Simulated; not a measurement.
## Single-point calculation of NaYbS2

NaYbS2 (R-3m, 4 atoms in the cell), computed with DFT PBE+U by linear response, scalar-relativistic, plane waves, PAW.

The run did not end well. It belongs to a series of runs on one base structure; here: U by linear-response.

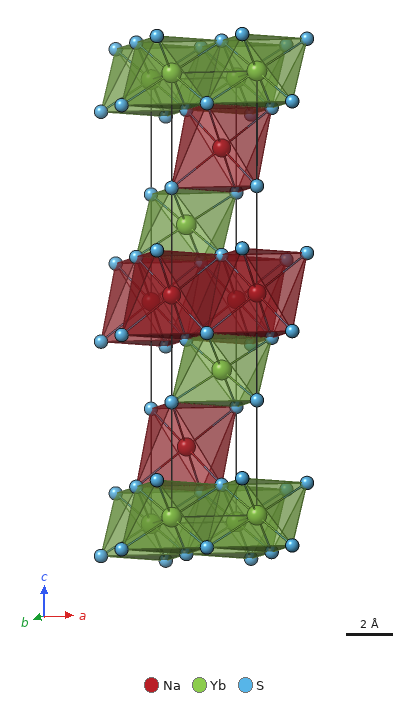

Fig. 1: The structure as given in the input (polyhedral view of the cell 3 times as large as that of the calculation, set on its symmetry axes, seen at an oblique angle; polyhedra are completed across the faces of the cell).

### The input
```yaml
crystal:
  lattice:
    - [1.9695239268, 1.1371051693, 6.5687132014]
    - [-1.9695239268, 1.1371051693, 6.5687132014]
    - [0.0, -2.2742103386, 6.5687132014]
  atoms:
    - { symbol: Na, position: [0.5, 0.5, 0.5] }
    - { symbol: Yb, position: [0.0, 0.0, 0.0], spin: 1.0 }
    - { symbol: S, position: [0.2587402659, 0.2587402659, 0.2587402659] }
    - { symbol: S, position: [0.7412597341, 0.7412597341, 0.7412597341] }
basis:
  ecutwfc: 420
  ecutrho_ratio: 4
kpoints:
  mp_grid: { grid: [8, 8, 8] }
hamiltonian:
  xc: pbe
  hubbard:
    sites: [{ species: Yb, l: f, u_eff: linear-response }]
    lr: { qmesh: [2, 2, 2] }
    projectors: all-electron-atomic
scf:
  occupations: { method: gaussian, width: 0.05 }
output:
  forces: true
  stress: true
  eigenvalues: true
  populations: true
  hubbard: { sites: [{ species: Yb, l: f }] }
  dos: { projected: true, de: 0.02 }
  write_density: true
  write_potential: true
  elf: true
  volumetric_format: npy
magnetization:
  spin_polarized: true
```

Machine: 4 threads of Arm Neoverse V2, 24 GiB of memory available, shared host.

Launched with:
```bash
dft run input.yaml --threads 4 --pin off --max-ram 6144MiB --backend cpu --events-out ev --progress --plain --runs-dir out
```

### Output
```
Warning: output.stress: scf.convergence.dr2_threshold = 1e-7 eV (the SCF's general default) is looser than the 4e-10 eV advised for a printed stress (1e-10 eV for each atom of the cell: 4). What an SCF threshold leaves in a stress goes as its square root, and in the free energy as the threshold itself, and one threshold admits the most on a small cell: of the crystals measured, under no hybrid functional and no lock of the moments, on runs that ended without the residual-converged pass, on stresses that held no estimate of that error, the worst erred by over 100 MPa in a component at 1e-7 eV an atom and by under 5 at 1e-10. Set scf.convergence.dr2_threshold to 4e-10 eV or tighter. The threshold is an SCF's pass mark: one that does not reach it within its budget of iterations ends unconverged, or closes short of it on a stop that the run arms, and scf.convergence.dr2_threshold's page says what that costs each kind of run
basis.fft_grid_basis auto: the FFT boxes are laid along the combinations [[1, -1, 0], [0, 1, 0], [0, -1, 1]] of the cell's own vectors, 3.939, 6.951 and 3.939 Å long. The dense box has 27×48×27 points. Along the cell's own vectors, as sized, it would have 48×48×48, 3.16 times as many. Of the 12 symmetry operations that the crystal satisfies within crystal.symmetry.tolerance (time reversal apart; of a slab, those that keep its plane) the dense box along the cell's own vectors carries 12, and the one as laid loses 8 of those. basis.fft_grid_basis: typed keeps the cell's own vectors: state it where this run's energies or levels are differenced outside the engine with another run's, or held beside a run that keeps those vectors. Those combinations have planes normal to reciprocal vector 3, as the cell's own vectors have. Each planar average written beside output.write_density, output.write_potential has a row for each plane of the box: 27. The volumetric files lie along those combinations, not along the cell's own vectors: a cube or XSF file states them, and fields.json those of NumPy files.
Na: projections on atomic orbitals take those of the free atom [He] 2s2 2p6 3s1, of charge +0.00 (hamiltonian.pseudopotentials.projection_atoms); the dataset's partial waves leave at most 1.8e-8 of an orbital's norm unspanned inside its sphere
Yb: projections on atomic orbitals take those of the free atom [Kr 4d10] 4f14 5s2 5p6 5d0 6s2, of charge +0.00 (hamiltonian.pseudopotentials.projection_atoms); the dataset's partial waves leave at most 1.5e-4 of an orbital's norm unspanned inside its sphere
S: projections on atomic orbitals take those of the free atom [Ne] 3s2 3p4, of charge +0.00 (hamiltonian.pseudopotentials.projection_atoms); the dataset's partial waves leave at most 1.6e-7 of an orbital's norm unspanned inside its sphere
Engine: dft, aarch64-unknown-linux-gnu
Pseudopotentials: kind: paw
Pseudopotential: Na, paw, valence charge 9, recommended cutoff 420 eV (normal), Na.paw
Pseudopotential: Yb, paw, valence charge 24, recommended cutoff 420 eV (normal), Yb.paw
Pseudopotential: S, paw, valence charge 6, recommended cutoff 420 eV (normal), S.paw
Functional definition: PBE
  parameter kappa = 0.804
  parameter beta = 0.06672455060314922
  exchange = pbe_x(kappa = kappa, mu = beta*pi^2/3)
  correlation = pbe_c(beta = beta)
davidson cushion auto → off  (block headroom 5 ≥ Hubbard manifold empty extent 1; pin scf.eigensolver.cushion to override)
LR-U cycle 1: input U_eff = [0.000] eV
Crystal: 4 atoms, lattice volume = 88.266 Å³
Basis set: ecut = 420 eV, 1749 PW (Γ), FFT grids on a1−a2, a2, −a2+a3, exchange–correlation on 54×96×54 points (8 copies of the dense FFT grid, shifted against one another)
Bands: 28, of which v1, the nominal top of the filled ones, is band 23 counted from 1 (22 counted from 0)
Symmetry: 12 space group operations
Space group: R-3m (ITA 166), of the structure as read, at distance tolerance 4.5e-5 Å
Magnetic group: BNS 166.97 (UNI 1327), of the structure as read, at distance tolerance 4.5e-5 Å
k-points: 65 of 512
Non-local potential: Na, projectors of the file, l = 0: 3, l = 1: 2, l = 2: 1
Non-local potential: Yb, projectors of the file, l = 0: 3, l = 1: 2, l = 2: 2, l = 3: 3
Non-local potential: S, projectors of the file, l = 0: 2, l = 1: 2, l = 2: 2
PAW form: soft (Blöchl's): semilocal exchange-correlation on the pseudo side does not see the compensation charge
PAW one-centre angular grid: Na, 110 points (default); XC on 64 Gauss nodes
PAW one-centre angular grid: Yb, 590 points (default); XC on 64 Gauss nodes
PAW one-centre angular grid: S, 110 points (default); XC on 64 Gauss nodes
Initial density: superposition of atomic densities (chi_scale 0.1, normalization cell, long waves kept (reshape's long-wave potential 0.13 eV rms))
Starting moments: Σ|m| = 1 μB on 1 of 4 sites
Initial wavefunctions: pseudopotential atomic-orbital guess
Functional: x = pbe(κ = 0.804, μ = 0.2195149727645171), c = pbe(β = 0.06672455060314922)
iter 1 solved again at ethr=1.33e-2 eV; its pass at ethr=1.00e-1 eV (dr2=5.99e0 eV) is discarded
SCF iter   1: F=—  HF=-17092.930763 eV  |F-HF|=—  |Δ(HF+E_count)|=         —  Δρ=4.91e-2 (↑2.61e-2 ↓4.91e-2)  dr2=5.94e0  dr2_m=1.95e-1  M=1.000 μB ∫|m|=1.000 μB  β_m=1.00  ethr=1.33e-2  ⟨swp⟩=3.3  Hψ=17088  notcnv=0
preconditioner: auto → Kerker (q_TF=auto, 2.439 Å⁻¹)  [metal: Δε(μ)=0.004 eV  Ē_g=7.109 eV  σ=0.050 eV  W_gap=0.05  n_scr=28 (ndim 8)  ℏωp=21.3 eV  f_vac=0.000  D(μ)=16.90/eV (n_scr^D=324)]
spin=Collinear: Kerker preconditioning applied to the charge; magnetization (m = ρ↑ − ρ↓) channel mixes plain (no charge-response kernel on spin).
SCF iter   2: F=—  HF=-17092.517767 eV  |F-HF|=—  |Δ(HF+E_count)|=   4.13e-1  Δρ=7.22e-2 (↑2.03e-2 ↓7.22e-2)  dr2=2.88e0  dr2_m=1.47e0  M=0.297 μB ∫|m|=0.323 μB  β_m=0.30  ethr=1.32e-2  ⟨swp⟩=3.4  Hψ=8508  notcnv=0  defer=21
SCF iter   3: F=—  HF=-17092.379172 eV  |F-HF|=—  |Δ(HF+E_count)|=   1.39e-1  Δρ=3.86e-2 (↑1.72e-2 ↓3.86e-2)  dr2=3.59e0  dr2_m=1.28e-1  M=1.000 μB ∫|m|=1.001 μB  β_m=1.00  ethr=6.41e-3  ⟨swp⟩=3.9  Hψ=8465  notcnv=0  defer=6
iter 4 solved again at ethr=2.98e-4 eV; its pass at ethr=6.41e-3 eV (dr2=1.34e-1 eV) is discarded
SCF iter   4: F=—  HF=-17091.809505 eV  |F-HF|=—  |Δ(HF+E_count)|=   5.70e-1  Δρ=2.64e-2 (↑1.85e-2 ↓2.64e-2)  dr2=1.50e-1  dr2_m=3.77e-1  M=0.711 μB ∫|m|=0.723 μB  β_m=0.30  ethr=2.98e-4  ⟨swp⟩=4.5  Hψ=17767  notcnv=0  defer=36
SCF iter   5: F=—  HF=-17091.806889 eV  |F-HF|=—  |Δ(HF+E_count)|=   2.62e-3  Δρ=1.38e-2 (↑1.32e-2 ↓1.38e-2)  dr2=7.38e-2  dr2_m=1.37e-1  M=0.757 μB ∫|m|=0.766 μB  β_m=0.30  ethr=2.98e-4  ⟨swp⟩=3.4  Hψ=8104  notcnv=0  defer=23
SCF iter   6: F=—  HF=-17091.834577 eV  |F-HF|=—  |Δ(HF+E_count)|=   2.77e-2  Δρ=2.10e-2 (↑1.01e-2 ↓2.10e-2)  dr2=1.19e-1  dr2_m=1.91e-1  M=0.647 μB ∫|m|=0.659 μB  β_m=0.30  ethr=1.64e-4  ⟨swp⟩=5.2  Hψ=9924  notcnv=0  defer=44
SCF iter   7: F=—  HF=-17091.830574 eV  |F-HF|=—  |Δ(HF+E_count)|=   4.00e-3  Δρ=1.50e-2 (↑6.83e-3 ↓1.50e-2)  dr2=7.18e-2  dr2_m=9.48e-2  M=0.650 μB ∫|m|=0.661 μB  β_m=0.30  ethr=1.64e-4  ⟨swp⟩=2.1  Hψ=6944  notcnv=0  defer=4
SCF iter   8: F=—  HF=-17091.835354 eV  |F-HF|=—  |Δ(HF+E_count)|=   4.78e-3  Δρ=5.55e-3 (↑5.00e-3 ↓5.55e-3)  dr2=7.30e-2  dr2_m=3.11e-3  M=0.792 μB ∫|m|=0.798 μB  β_m=1.00  ethr=1.60e-4  ⟨swp⟩=3.2  Hψ=7961  notcnv=0  defer=5
SCF iter   9: F=—  HF=-17091.834301 eV  |F-HF|=—  |Δ(HF+E_count)|=   1.05e-3  Δρ=4.28e-3 (↑4.28e-3 ↓1.27e-3)  dr2=1.54e-2  dr2_m=4.22e-3  M=0.768 μB ∫|m|=0.777 μB  β_m=0.30  ethr=1.60e-4  ⟨swp⟩=2.0  Hψ=7230  notcnv=0
SCF iter  10: F=—  HF=-17091.841343 eV  |F-HF|=—  |Δ(HF+E_count)|=   7.04e-3  Δρ=6.31e-3 (↑3.09e-3 ↓6.31e-3)  dr2=7.87e-2  dr2_m=2.79e-3  M=0.830 μB ∫|m|=0.837 μB  β_m=1.00  ethr=3.41e-5  ⟨swp⟩=2.6  Hψ=6763  notcnv=0  defer=2
SCF iter  11: F=—  HF=-17091.837724 eV  |F-HF|=—  |Δ(HF+E_count)|=   3.62e-3  Δρ=4.04e-3 (↑4.04e-3 ↓1.36e-3)  dr2=2.70e-2  dr2_m=1.52e-3  M=0.810 μB ∫|m|=0.820 μB  β_m=0.30  ethr=3.41e-5  ⟨swp⟩=2.0  Hψ=6640  notcnv=0
SCF iter  12: F=—  HF=-17091.837280 eV  |F-HF|=—  |Δ(HF+E_count)|=   4.44e-4  Δρ=3.48e-3 (↑3.48e-3 ↓1.43e-3)  dr2=4.23e-3  dr2_m=4.84e-3  M=0.784 μB ∫|m|=0.794 μB  β_m=0.30  ethr=3.41e-5  ⟨swp⟩=2.3  Hψ=6700  notcnv=0
SCF iter  13: F=—  HF=-17091.837748 eV  |F-HF|=—  |Δ(HF+E_count)|=   4.68e-4  Δρ=3.45e-3 (↑2.77e-3 ↓3.45e-3)  dr2=4.82e-4  dr2_m=7.79e-3  M=0.758 μB ∫|m|=0.769 μB  β_m=0.30  ethr=9.41e-6  ⟨swp⟩=3.5  Hψ=7393  notcnv=0  defer=11
SCF iter  14: F=—  HF=-17091.838309 eV  |F-HF|=—  |Δ(HF+E_count)|=   5.61e-4  Δρ=2.53e-3 (↑2.07e-3 ↓2.53e-3)  dr2=2.24e-4  dr2_m=4.27e-3  M=0.755 μB ∫|m|=0.766 μB  β_m=0.30  ethr=1.07e-6  ⟨swp⟩=3.4  Hψ=7332  notcnv=0
SCF iter  15: F=—  HF=-17091.838557 eV  |F-HF|=—  |Δ(HF+E_count)|=   2.48e-4  Δρ=1.55e-3 (↑1.55e-3 ↓1.48e-3)  dr2=6.50e-6  dr2_m=1.86e-3  M=0.756 μB ∫|m|=0.767 μB  β_m=0.30  ethr=4.98e-7  ⟨swp⟩=2.7  Hψ=7094  notcnv=0
Mixer restart at iter 15: flushing history
spin-set hold released at iteration 15 (site moments' squared step at or under half its running peak, from the soft ceiling on): the magnetisation degrees of freedom join the quasi-Newton model from the next iteration; the mixer history was flushed
SCF iter  16: F=—  HF=-17091.838730 eV  |F-HF|=—  |Δ(HF+E_count)|=   1.73e-4  Δρ=1.26e-3 (↑1.18e-3 ↓1.26e-3)  dr2=8.11e-6  dr2_m=1.20e-3  M=0.752 μB ∫|m|=0.763 μB  β_m=0.47  ethr=1.45e-8  ⟨swp⟩=4.5  Hψ=10559  notcnv=0
SCF iter  17: F=—  HF=-17091.839719 eV  |F-HF|=—  |Δ(HF+E_count)|=   9.89e-4  Δρ=2.80e-3 (↑2.73e-4 ↓2.80e-3)  dr2=8.00e-3  dr2_m=1.42e-3  M=0.770 μB ∫|m|=0.780 μB  β_m=0.32  ethr=1.45e-8  ⟨swp⟩=6.0  Hψ=12987  notcnv=0  recentre
SCF iter  18: F=—  HF=-17091.839034 eV  |F-HF|=—  |Δ(HF+E_count)|=   6.85e-4  Δρ=1.51e-4 (↑1.43e-4 ↓1.51e-4)  dr2=1.65e-6  dr2_m=1.60e-5  M=0.745 μB ∫|m|=0.756 μB  β_m=0.69  ethr=1.45e-8  ⟨swp⟩=6.0  Hψ=12484  notcnv=0
SCF iter  19: F=—  HF=-17091.839079 eV  |F-HF|=—  |Δ(HF+E_count)|=   4.58e-5  Δρ=6.77e-5 (↑2.79e-5 ↓6.77e-5)  dr2=6.40e-7  dr2_m=1.57e-6  M=0.742 μB ∫|m|=0.753 μB  β_m=0.84  ethr=3.66e-9  ⟨swp⟩=4.0  Hψ=10181  notcnv=0
SCF iter  20: F=—  HF=-17091.839096 eV  |F-HF|=—  |Δ(HF+E_count)|=   1.66e-5  Δρ=1.43e-4 (↑1.07e-5 ↓1.43e-4)  dr2=1.92e-5  dr2_m=3.98e-6  M=0.741 μB ∫|m|=0.752 μB  β_m=0.68  ethr=1.42e-9  ⟨swp⟩=4.4  Hψ=10958  notcnv=0  recentre
SCF iter  21: F=—  HF=-17091.839095 eV  |F-HF|=—  |Δ(HF+E_count)|=   8.20e-7  Δρ=9.86e-5 (↑7.71e-6 ↓9.86e-5)  dr2=9.37e-6  dr2_m=1.99e-6  M=0.741 μB ∫|m|=0.752 μB  β_m=0.70  ethr=1.42e-9  ⟨swp⟩=3.5  Hψ=7769  notcnv=0
SCF iter  22: F=—  HF=-17091.839095 eV  |F-HF|=—  |Δ(HF+E_count)|=   3.96e-7  Δρ=2.64e-5 (↑3.87e-6 ↓2.64e-5)  dr2=6.01e-7  dr2_m=1.68e-7  M=0.740 μB ∫|m|=0.751 μB  β_m=0.74  ethr=1.42e-9  ⟨swp⟩=4.0  Hψ=8718  notcnv=0
SCF iter  23: F=—  HF=-17091.839095 eV  |F-HF|=—  |Δ(HF+E_count)|=   4.21e-8  Δρ=4.05e-6 (↑7.29e-7 ↓4.05e-6)  dr2=1.05e-8  dr2_m=4.28e-9  M=0.740 μB ∫|m|=0.751 μB  β_m=0.87  ethr=1.33e-9  ⟨swp⟩=2.0  Hψ=6580  notcnv=0
SCF iter  24: F=—  HF=-17091.839095 eV  |F-HF|=—  |Δ(HF+E_count)|=   6.50e-9  Δρ=3.91e-6 (↑1.50e-6 ↓3.91e-6)  dr2=2.47e-8  dr2_m=1.24e-9  M=0.740 μB ∫|m|=0.751 μB  β_m=0.87  ethr=2.33e-11  ⟨swp⟩=5.0  Hψ=9721  notcnv=0
SCF iter  25: F=—  HF=-17091.839095 eV  |F-HF|=—  |Δ(HF+E_count)|=   1.63e-9  Δρ=1.22e-6 (↑5.47e-7 ↓1.22e-6)  dr2=7.42e-10  dr2_m=5.83e-10  M=0.740 μB ∫|m|=0.751 μB  β_m=0.93  ethr=2.33e-11  ⟨swp⟩=2.0  Hψ=6580  notcnv=0
SCF iter  26: F=—  HF=-17091.839095 eV  |F-HF|=—  |Δ(HF+E_count)|=  2.29e-10  Δρ=1.19e-6 (↑2.35e-7 ↓1.19e-6)  dr2=1.02e-9  dr2_m=3.77e-10  M=0.740 μB ∫|m|=0.751 μB  β_m=0.85  ethr=1.65e-12  ⟨swp⟩=4.0  Hψ=7896  notcnv=0
SCF iter  27: F=—  HF=-17091.839095 eV  |F-HF|=—  |Δ(HF+E_count)|=  5.46e-11  Δρ=1.47e-7 (↑3.57e-8 ↓1.47e-7)  dr2=3.37e-11  dr2_m=4.76e-12  M=0.740 μB ∫|m|=0.751 μB  β_m=0.87  ethr=1.65e-12  ⟨swp⟩=2.0  Hψ=6580  notcnv=0
SCF iter  28: F=—  HF=-17091.839095 eV  |F-HF|=—  |Δ(HF+E_count)|=  3.64e-12  Δρ=1.46e-7 (↑2.18e-8 ↓1.46e-7)  dr2=2.48e-11  dr2_m=3.67e-12  M=0.740 μB ∫|m|=0.751 μB  β_m=0.83  ethr=1.00e-12  ⟨swp⟩=2.0  Hψ=6580  notcnv=0
SCF iter  29: F=-17091.839095 eV  HF=-17091.839095 eV  |F-HF|=1.09e-11  |Δ(HF+E_count)|=  1.09e-11  Δρ=4.83e-8 (↑1.32e-8 ↓4.83e-8)  dr2=2.64e-12  dr2_m=6.62e-13  M=0.740 μB ∫|m|=0.751 μB  ethr=1.00e-12  ⟨swp⟩=2.0  Hψ=6580  notcnv=0
SCF 1 converged in 29 iterations: F = -17091.839095 eV  dr2 = 2.64e-12
  greatest PAW one-centre occupation: 0.999 electrons in one spin orbital (limit 2), on the Na atom at site 0 (counted from 0), in its partial waves of l = 0
```

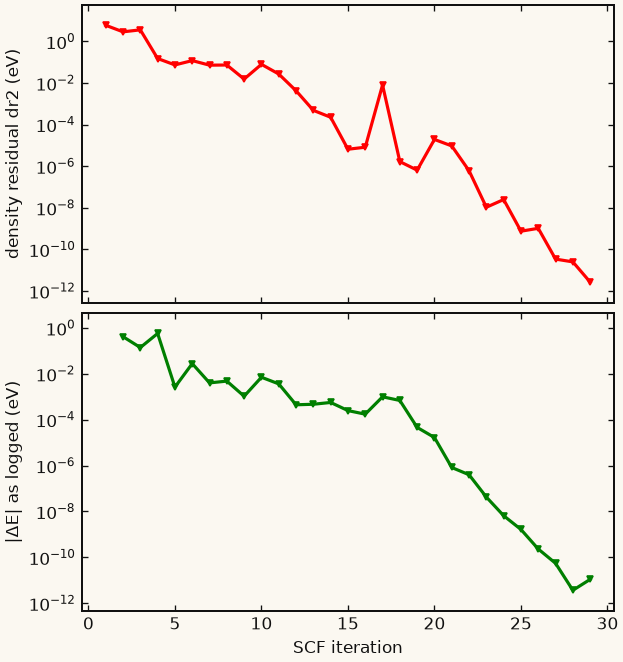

Fig. 2: Convergence of the self-consistent field: density residual dr2 and size of the energy change against the SCF iteration. The run ended after 29 iterations.

```
LR-U reference ψ shed before the perturbed-orbit SCFs — 0.09 GiB of wavefunction and exchange-operator storage released
NSCF: frozen V_eff on 65 k-points
NSCF: frozen V_eff on 300 k-points
DFPT response loops at q = (0, 0, -0.5) (fractional): preconditioner auto → Kerker (q_TF=auto, 2.439 Å⁻¹) (partly filled bands, converged f_vac=0.031); β = 1.00, the filter's whole step (`scf.mixing.beta` (0.30) is not read by the response loops under this deck's `scf.mixing.preconditioner`; to damp them name `kerker` or `kerker_dos`, under which they read `scf.mixing.beta`, and type it under 1.00, their step now; both keys bind the ground state too); Broyden in place of MSR1
NSCF: frozen V_eff on 300 k-points
DFPT response loops at q = (0, -0.5, -0.5) (fractional): mixed as the last ones told, above
NSCF: frozen V_eff on 65 k-points
DFPT response loops at q = (0, 0, 0) (fractional): mixed as the last ones told, above
Step cancelled. What follows is not a result of the run: it is the report of the last solve that finished, which converged after 29 SCF iterations.
Magnetization: 0.7399 μB (22.8699 up, 22.1301 down)
Absolute magnetization: 0.7501 μB (∫|ρ↑−ρ↓|, with the PAW one-centre terms)
Spin contamination: 0.0049 ħ² per cell (⟨S²⟩ above its minimum at these occupations)
Per-site moments (μB) at R_I (Å): [(0.003329087747529557, 1.2000939556227812), (0.5206265339016467, 1.1170116423792178), (0.08283538215150581, 1.1170116423792178), (0.08283538215150575, 1.1170116423792178)]
Free energy (F): -17091.839095 eV
Harris-Foulkes:  -17091.839095 eV  (|F-HF|=1.09e-11)
Internal energy: -17091.832425 eV  (E = F + TS)
E sigma→0 (E₀):  -17091.835760 eV
Entropy (-TS):   -0.006670 eV (-1.667 meV/atom)
Fermi energy:    6.801072 eV
--- Per-component energies (eV) ---
  E_band       = -243.660573
  E_kinetic    = 701.420569
  E_local      = -8596.019988  (includes V_loc(G=0)·N_el)
  E_nonlocal   = 694.057365
  E_hartree    = 3650.734107
  E_xc         = -403.804297
  E_vxc        = -437.846420  (∫ρ·V_xc dr)
  E_paw        = -8801.617763  (= ΣΔE_a)
  E_vpaw       = 93.259881  (= ΣTr[D̂ρ^β])
  E_aug_tail   = -0.000028  (compensation charges beyond the density's cutoff)
  E_ewald      = -4336.602390
  E_smearing   = -0.006670  (= −TS)
  E_closure    = 0.000000  (closes the sum)
  Σ components = -17091.839095   (vs F -17091.839095, Δ=0.00e0)
--- Forces (eV/Å), atoms counted from 1 ---
  atom   1  Na     0.00000000     0.00000000     0.00000000
  atom   2  Yb     0.00000000     0.00000000     0.00000000
  atom   3  S      0.00000000     0.00000000    -0.15415146
  atom   4  S      0.00000000    -0.00000000     0.15415146
  max |Σ_I F_I| component: 2.63e-31 eV/Å
--- Stress (GPa, compression-positive) ---
        1.140694       0.000000       0.000000
        0.000000       1.140694       0.000000
        0.000000       0.000000       1.400699
  P = ⅓ Tr σ = 1.2274 GPa (12.274 kbar)
End of that report.
Error: SIGTERM received: cancelled by the caller after 3 completed linear-response U shifts
```

### What the run reported

| quantity | value |
| --- | --- |
| outcome | stopped at the time limit |
| space group (tolerance 0.01 Å) | R-3m (166) |
| wall time | 2.1 min (CPU time 8.4 min) |
| peak memory | 1.6 GiB |

The run was cut off by its time limit, so the output is incomplete. The program warns: the SCF threshold is looser than advised for the printed stress.
